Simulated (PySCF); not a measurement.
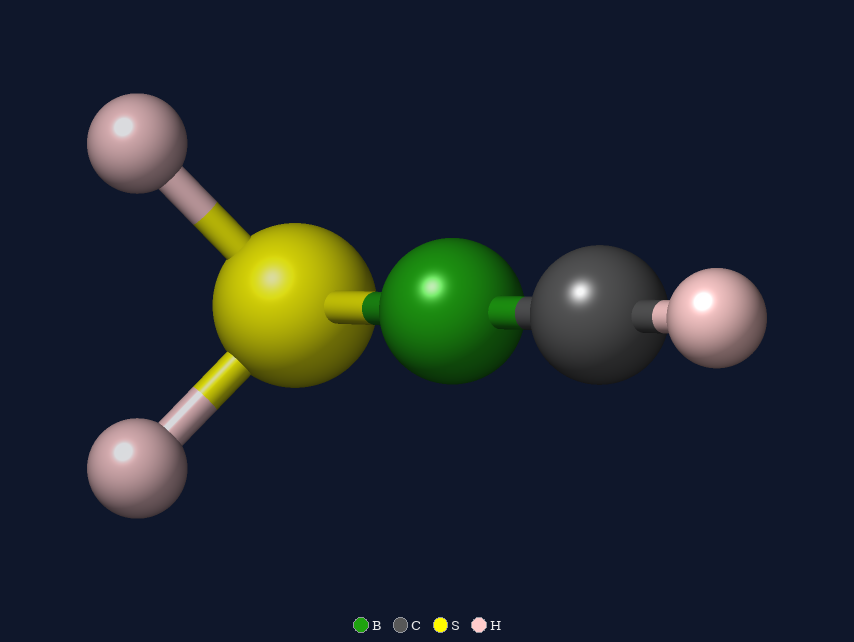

Computed geometry: PBE0-D4/def2-TZVP optimisation. No frequency run is at hand to confirm it as a minimum. Properties computed with RHF-CCSD(T), frozen core/def2-TZVPP, density fitting (PySCF 2.14.0).

Computed properties:

The species is CH3BS.
- T1 diagnostic: 0.018

The CCSD(T)/def2-TZVPP run behind this (6 atoms in its input) took 59 s of wall time on 2 threads of virtual AMD Turin. The host was shared, so the time is rough.
